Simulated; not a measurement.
**CH6OSi: density, localisation and related maps**

Input file:

```
crystal:
  periodic: [false, false, false]
  atoms:
    - { symbol: Si, position_ang: [0.0, 0.0, 0.0] }
    - { symbol: H, position_ang: [0.0, 0.0, 1.46] }
    - { symbol: H, position_ang: [1.3768, 0.0, -0.4862] }
    - { symbol: H, position_ang: [-0.6877, 1.1914, -0.4862] }
    - { symbol: O, position_ang: [-0.7913, -1.3709, -0.5594] }
    - { symbol: C, position_ang: [-1.5365, -2.2685, 0.2501] }
    - { symbol: H, position_ang: [-1.2251, -2.1576, 1.3097] }
    - { symbol: H, position_ang: [-2.6187, -2.04, 0.1571] }
    - { symbol: H, position_ang: [-1.349, -3.3106, -0.083] }
basis:
  gaussian: { orbitals: def2-SVP }
hamiltonian:
  xc: pbe
  dispersion: d4
relax:
  f_tol: 0.02
  max_steps: 40
output:
  orbitals: {}
```

Command:

```sh
dft run input.yaml --threads 1 --pin off --max-ram 2048MiB --backend cpu --events-out ev --progress --plain --runs-dir out
```

The fields are those of the run's last geometry, not of the input's.

Theory: RKS PBE-D4/def2-SVP.

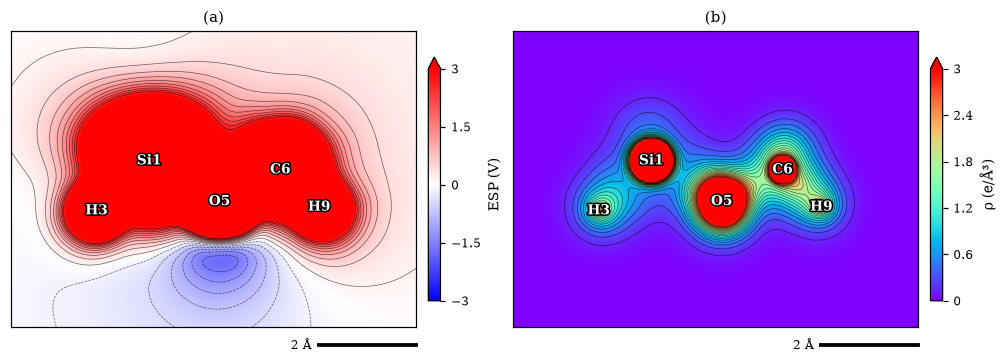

Figure 1. (a) electrostatic potential; (b) total electron density on the plane of atoms O5, C6 and H9.

**What do the fields say about this system?**

The plane passes through Si, H, O and C nuclei. C–O (1.41 Å): ρ is about 2 e/Å³ halfway, with its minimum of 1.7 e/Å³ about 0.5 Å from C. Si–O (1.68 Å): ρ is about 1 e/Å³ halfway. C–H (1.11 Å): ρ is about 1.9 e/Å³ halfway. Si–H (1.50 Å): ρ is about 0.77 e/Å³ halfway. In this plane, outside the dense part of the molecule, the potential is most negative (−1.7 V) near O5.

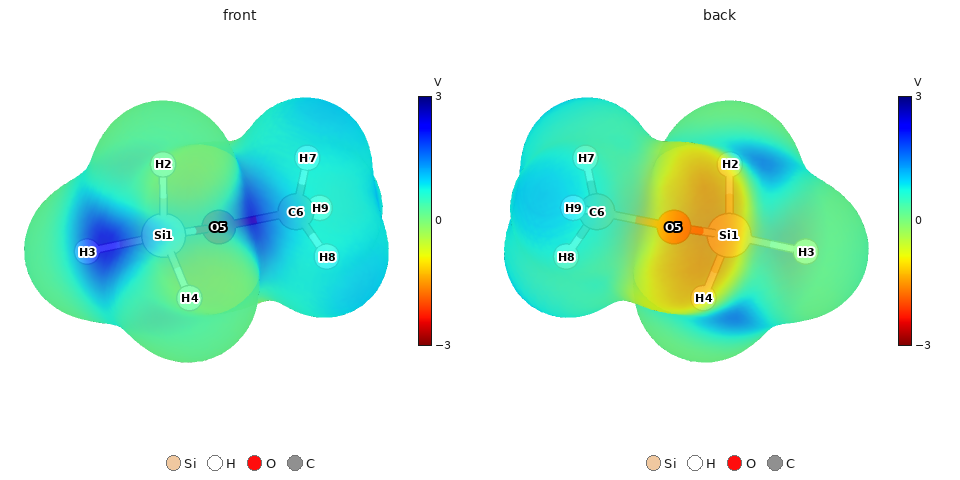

Figure 2. The electrostatic potential painted on the density surface at 0.004 e/bohr³, seen from the front and from behind; the colour scale runs from red (negative) to blue (positive).

**Where is the surface potential most negative and most positive?**

The most negative region (about −1.5 V) lies over O5, the most positive (about +2.2 V) over Si1. O5 is a likely acceptor of a hydrogen bond.

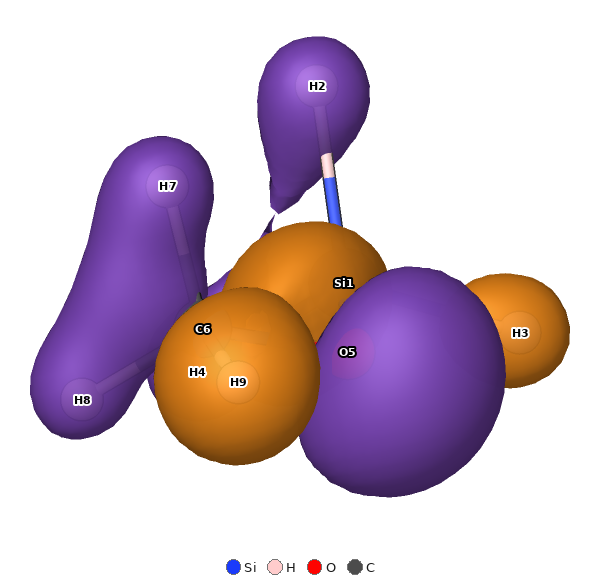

Figure 3. The HOMO−1 at ±0.15 Å⁻³ᐟ² (orange and purple are the two phases), seen at an oblique angle.

**What is the character of this orbital?**

Its weight (Hirshfeld) is mainly on O5 (about 50 %), C6 (about 15 %), Si1 (about 10 %) and H9 (about 5 %). Its energy is −7.12 eV.

Run time: the PBE-D4/def2-SVP relaxation behind this (9 atoms in its input) needed 16 s of wall time on one thread of Arm Neoverse V2, with a peak memory of 0.13 GiB. The host was shared with other jobs. The program was a development build.
